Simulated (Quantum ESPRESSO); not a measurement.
# As: electron bands

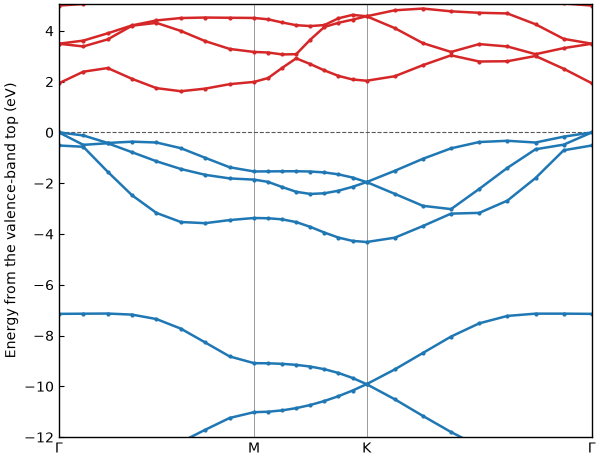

A single layer of As with a hexagonal cell, 1.4 Å from its lowest to its highest nuclei, a = 3.611 Å in the plane. The bands below were computed with PBE in Quantum ESPRESSO (a plane-wave cutoff of 1034 eV). Dots are the computed points. Zero is the top of the valence band.

On the lines shown, the highest filled state is at Γ, the lowest empty one between M and Γ (about 38 % of the way from M). The gap between them is 1.62 eV and indirect; the smallest vertical gap is 1.94 eV, at Γ. The uppermost set of filled bands, three in number, spans 4.3 eV on these lines. PBE as a rule gives too small a gap, so the measured one is probably larger. The run leaves out spin–orbit coupling, which splits some of these bands by up to a few tenths of an eV.

| point | highest filled (eV) | lowest empty (eV) | difference (eV) |
| --- | --- | --- | --- |
| Γ | 0.00 | 1.94 | 1.94 |
| M | −1.54 | 1.99 | 3.53 |
| K | −1.96 | 2.04 | 3.99 |

Measured cost of this study's runs, whether or not they are used above (Quantum ESPRESSO's pw.x, PBE, As, 2 atoms, cutoff 76 Ry), all on 4 MPI ranks of Arm Neoverse V1, shared host:

| run | k-mesh | wall time |
| --- | --- | --- |
| SCF | 12×12×1 | 21 s |
| bands at fixed density | – | 9.9 s |

Each time is that of one step. Some steps read the files of earlier runs, which need not all be listed here.

[This study's Quantum ESPRESSO runs used version 7.5.]
